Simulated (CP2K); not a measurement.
# Two attempts at MgCl2 (SMILES [Cl][Mg][Cl])

Aim: the energy of MgCl2 at GFN2-xTB.

Program for the calculation: CP2K 2026.2.

5 further runs of the same task are left out: 1 that didn't finish, 4 set aside as unsound or not needed.

### Step 1. The system as given

MgCl2: 3 atoms, total charge 0, spin state singlet. SMILES: `[Cl][Mg][Cl]`. The coordinates come from a PBE0-D4/def2-TZVP relaxation.

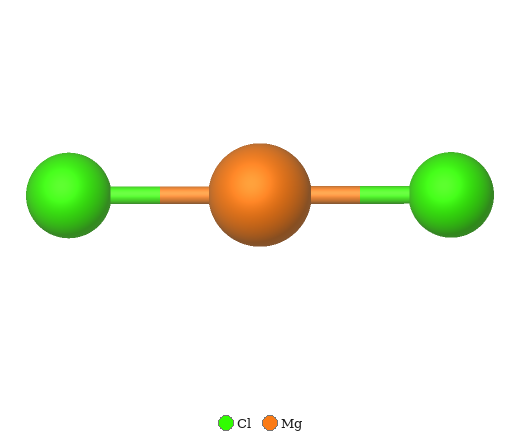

The structure, seen from a chosen angle (chlorine green, magnesium orange).

### Step 2. Try one

Contents of job.inp:

```
&GLOBAL
  PROJECT_NAME job
  RUN_TYPE ENERGY
  PRINT_LEVEL MEDIUM
&END GLOBAL

&FORCE_EVAL
  METHOD Quickstep
  &DFT
    &QS
      METHOD XTB
      EPS_DEFAULT 1.0E-10
      &XTB
        GFN_TYPE TBLITE
        &TBLITE
          METHOD GFN2
        &END TBLITE
        CHECK_ATOMIC_CHARGES F
      &END XTB
    &END QS
    &POISSON
      PERIODIC NONE
      POISSON_SOLVER ANALYTIC
    &END POISSON
    &SCF
      SCF_GUESS ATOMIC
      EPS_SCF 1.0E-07
      MAX_SCF 5
      ADDED_MOS 4
      IGNORE_CONVERGENCE_FAILURE T
      &DIAGONALIZATION
        ALGORITHM STANDARD
      &END DIAGONALIZATION
      &MIXING
        METHOD DIRECT_P_MIXING
        ALPHA 0.4
      &END MIXING
      &SMEAR ON
        METHOD FERMI_DIRAC
        ELECTRONIC_TEMPERATURE [K] 300
      &END SMEAR
    &END SCF
    &PRINT
      &MOMENTS
        PERIODIC F
        REFERENCE COM
        MAX_MOMENT 1
      &END MOMENTS
      &MO ON
        ENERGIES T
        OCCUPATION_NUMBERS T
        NDIGITS 6
        &EACH
          QS_SCF 0
        &END EACH
        ADD_LAST NUMERIC
      &END MO
      &HIRSHFELD OFF
      &END HIRSHFELD
    &END PRINT
  &END DFT
  &SUBSYS
    &CELL
      ABC 8.9 12.1 8.9
      PERIODIC NONE
    &END CELL
    &COORD
      UNIT bohr
      Cl     0.8772109     3.8603325     0.8866595
      Mg    -0.0096376    -0.0400622    -0.0088817
      Cl    -0.8883603    -3.9427246    -0.9025332
    &END COORD
    &TOPOLOGY
      &CENTER_COORDINATES
      &END CENTER_COORDINATES
    &END TOPOLOGY
  &END SUBSYS
&END FORCE_EVAL
```

Command:

```
OMP_NUM_THREADS=1 cp2k.psmp -i job.inp > job.out 2>&1
```

What it wrote:

```text
CP2K| version string:                                       CP2K version 2026.2
 CP2K| Input file name                                                   job.inp

 GLOBAL| Basis set file name                                           BASIS_SET
 GLOBAL| Potential file name                                           POTENTIAL
 GLOBAL| Coordinate file name                                      __STD_INPUT__
 GLOBAL| Method name                                                        CP2K
 GLOBAL| Project name                                                        job
 GLOBAL| Run type                                                         ENERGY
 GLOBAL| FFT library                                                       FFTW3
 GLOBAL| Diagonalization library                                       ScaLAPACK
 GLOBAL| Global print level                                               MEDIUM
 GLOBAL| Total number of message passing processes                             1
 GLOBAL| Number of threads for this process                                    1
 GLOBAL| CPU model name                          Intel(R) Xeon(R) Platinum 8488C

[... 48 lines left out ...]
 xTB| tblite SCC mixer min weight:                                     1.000E+00
[... 1 line left out ...]
 xTB| tblite SCC mixer weight factor:                                  1.000E-02
[... 112 lines left out ...]
  Core Hamiltonian energy:                                     -9.79060494033624
[... 1 line left out ...]
  Electrostatic energy:                                         0.06247136590481
[... 1 line left out ...]
  Non-self consistent dispersion energy:                       -0.00000012319611
[... 2 lines left out ...]
  Fermi energy:                                                -0.36666922477134
[... 2 lines left out ...]
  Total energy (extrapolated to T->0):                         -9.72260832746944
[... 1 line left out ...]
 *** WARNING in qs_scf.F:700 :: SCF run NOT converged ***
[... 9 lines left out ...]
 TB_DIPOLE| Dipole type                                             non-periodic
[... 1 line left out ...]
 TB_DIPOLE| Moment [a.u.]          -0.00241343       0.00065499      -0.00056434
[... 1 line left out ...]
 TB_DIPOLE| Derivative [a.u.]       0.00000000       0.00000000       0.00000000
[... 46 lines left out ...]
 -------------------------------------------------------------------------------
```

Wall time 1.1 s (1 thread of Intel Xeon Platinum 8488C (Sapphire Rapids), shared host); peak memory 0.19 GiB.

### Step 3. Reading the log

The run stopped without converging.

Cause: few scf steps. Among its listed settings the sound run differs in this, and the input shows the rest: iteration cap 150 in place of 5.

### Step 4. The mended input

Contents of run.inp:

```
&GLOBAL
  PROJECT run
  RUN_TYPE ENERGY
  PRINT_LEVEL MEDIUM
&END GLOBAL

&FORCE_EVAL
  METHOD Quickstep
  &DFT
    CHARGE 0
    MULTIPLICITY 1
    &QS
      METHOD XTB
      EPS_DEFAULT 1.0E-10
      &XTB
        GFN_TYPE TBLITE
        &TBLITE
          METHOD GFN2
        &END TBLITE
        CHECK_ATOMIC_CHARGES F
      &END XTB
    &END QS
    &POISSON
      PERIODIC NONE
      POISSON_SOLVER ANALYTIC
    &END POISSON
    &SCF
      SCF_GUESS ATOMIC
      EPS_SCF 1.0E-07
      MAX_SCF 150
      ADDED_MOS 4
      &DIAGONALIZATION
        ALGORITHM STANDARD
      &END DIAGONALIZATION
      &MIXING
        METHOD DIRECT_P_MIXING
        ALPHA 0.4
      &END MIXING
      &SMEAR ON
        METHOD FERMI_DIRAC
        ELECTRONIC_TEMPERATURE [K] 300
      &END SMEAR
    &END SCF
    ! extra output
    &PRINT
      &MOMENTS
        PERIODIC F
        REFERENCE COM
        MAX_MOMENT 1
      &END MOMENTS
      &MO ON
        ENERGIES T
        OCCUPATION_NUMBERS T
        NDIGITS 6
        &EACH
          QS_SCF 0
        &END EACH
        ADD_LAST NUMERIC
      &END MO
      &HIRSHFELD OFF
      &END HIRSHFELD
    &END PRINT
  &END DFT
  ! atoms, cell and kinds
  &SUBSYS
    &CELL
      ABC [angstrom] 8.9 12.1 8.9
      PERIODIC NONE
    &END CELL
    &COORD
      UNIT bohr
      Cl     0.8772109     3.8603325     0.8866595
      Mg    -0.0096376    -0.0400622    -0.0088817
      Cl    -0.8883603    -3.9427246    -0.9025332
    &END COORD
    &TOPOLOGY
      &CENTER_COORDINATES
      &END CENTER_COORDINATES
    &END TOPOLOGY
  &END SUBSYS
&END FORCE_EVAL
```

Command:

```
OMP_NUM_THREADS=1 cp2k.psmp -i run.inp > run.out 2>&1
```

What it wrote:

```text
CP2K| version string:                                       CP2K version 2026.2
[...]
 GLOBAL| Method name                                                        CP2K
[...]
 GLOBAL| Run type                                                         ENERGY
[...]
                             - Atoms:                                          3
[...]
                             - Spherical basis functions:                     27
[...]
 Number of electrons:                                                         16
[...]
  *** SCF run converged in    20 steps ***
[...]
  Fermi energy:                                                -0.36791328312177
[...]
 TB_DIPOLE| Moment [Debye]         -0.00499749       0.00138923      -0.00116310
 TB_DIPOLE| Derivative [a.u.]       0.00000000       0.00000000       0.00000000
[...]
 ENERGY| Total FORCE_EVAL ( QS ) energy [hartree]             -9.736911563585354
[...]
```

Run time: 1.1 s. Hardware: 1 thread of Intel Xeon Platinum 8488C (Sapphire Rapids), shared host; peak memory 0.19 GiB.

### Step 5. Results

At GFN2-xTB:

```
                                 quantity        value
                             total energy  -9.73691 Eh
dipole moment (from atomic charges alone)       0.01 D
                              HOMO energy    -11.68 eV
                              LUMO energy     -9.12 eV
                            HOMO–LUMO gap      2.56 eV
```
